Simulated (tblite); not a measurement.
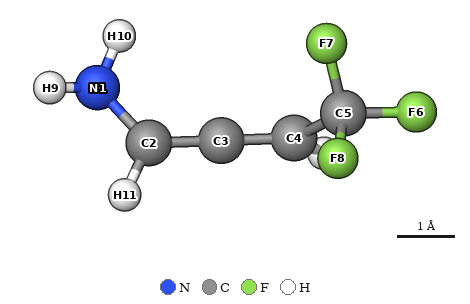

Fig. 1: The structure as given in the input (ball-and-stick view, seen at a tilt; atoms are numbered from 1 in the order of the input). Bond lengths as drawn: C–C 1.30 to 1.50 Å, C–F 1.34 to 1.35 Å, C–H 1.08 Å, C–N 1.38 Å and H–N 1.01 Å.

**C$_{4}$H$_{4}$F$_{3}$N: frequency calculation**

System: C$_{4}$H$_{4}$F$_{3}$N.
Method: GFN2-xTB harmonic vibrations, gas phase (tblite 0.8.0).

It belongs to a series of runs on one base structure; here: H replaced by NH2.

Input file:
```
{"job": {"kind": "ir", "xc": "GFN2-xTB", "basis": "xTB"}, "charge": 0, "multiplicity": 1}
N     -2.525184    -0.133687    -0.068415
C     -1.330123    -0.719333    -0.434730
C     -0.176595    -0.117756    -0.542728
C      0.999320     0.435920    -0.580912
C      1.935081     0.352132     0.591782
F      3.077441     1.019411     0.376373
F      1.401771     0.864568     1.719970
F      2.283615    -0.913299     0.896908
H     -3.207516    -0.758272     0.330117
H     -2.442846     0.745972     0.419020
H     -1.404580    -1.751112    -0.756948
H      1.390815     0.974771    -1.432334
```

The first line tells a small driver script what to run in tblite; the rest is the geometry in Å.

Command:
```bash
OMP_NUM_THREADS=1 python <driver script> task.json out
```

Output:
```
mode    cm-1     km/mol
  1     -18.8      0.35
  2      71.6      3.04
  3     162.4      1.23
  4     199.8      8.28
  5     276.5      1.53
  6     353.0     51.81
  7     375.4      0.71
  8     405.7     20.59
  9     478.5     12.97
 10     504.8      6.49
 11     572.9     13.47
 12     610.8     41.64
 13     647.7    358.51
 14     725.5     13.32
 15     803.0      5.54
 16     861.7     31.89
 17     995.0     41.56
 18    1026.1    344.38
 19    1054.6    257.13
 20    1108.5     57.96
 21    1169.8    185.51
 22    1221.5     30.78
 23    1250.7     22.98
 24    1443.8    117.33
 25    1512.3    148.57
 26    2064.4     23.54
 27    3033.8      9.86
 28    3046.8      6.48
 29    3448.3      5.85
 30    3503.0      1.72
```

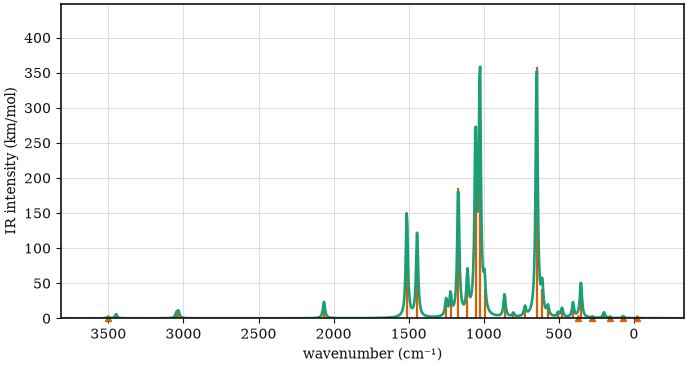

Fig. 2: Harmonic infrared spectrum, unscaled: sticks (degenerate modes added up, dark ones marked on the axis) with a Lorentzian envelope of 16 cm⁻¹ full width, scaled to the tallest stick; imaginary modes are drawn at negative wavenumbers. 30 modes from 19i to 3503 cm⁻¹, 1 imaginary beyond 8i (19i cm⁻¹): not a clean minimum; so soft a mode can be a shallow saddle, an incomplete relaxation or noise of the force constants. The strongest line is at 648 cm⁻¹ (359 km/mol).

Summary:

| quantity | value |
| --- | --- |
| outcome | converged |
| total energy | −752.5838 eV |
| zero-point energy | 47.0730 kcal/mol |
| hardware | 1 CPU thread, shared host |
| peak memory | 0.18 GiB |

Timing: the GFN2-xTB harmonic vibrations run behind this (12 atoms in its input) took 0.28 s on one thread of Arm Neoverse V1. The machine was shared, so the time is rough.
